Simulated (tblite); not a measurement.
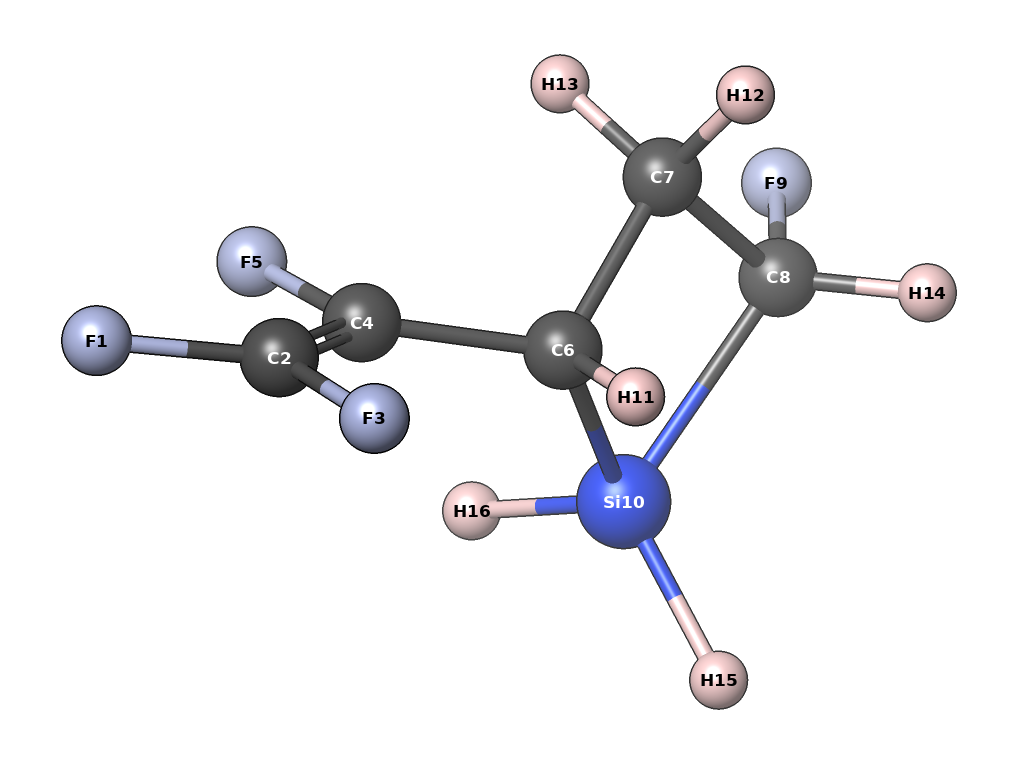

Atoms fade into the background with distance from the viewer. Computed geometry: GFN2-xTB optimisation. A GFN2-xTB frequency run at this geometry shows a minimum.

Q: Which atoms or bonds are stereogenic?

A: Centres: C6, C8.

Q: Give the R/S and E/Z labels.

A: C6: S (priorities Si10 > C4 > C7 > H11); C8: R (priorities Si10 > F9 > C7 > H14).

Q: Write the isomeric SMILES.

A: FC(F)=C(F)[C@@H]1C[C@H](F)[SiH2]1

Timing: the GFN2-xTB harmonic vibrations run behind this (16 atoms in its input) took 1.1 s of wall time on one thread of Arm Neoverse N1, with a peak memory of 0.18 GiB. The host was shared with other jobs.
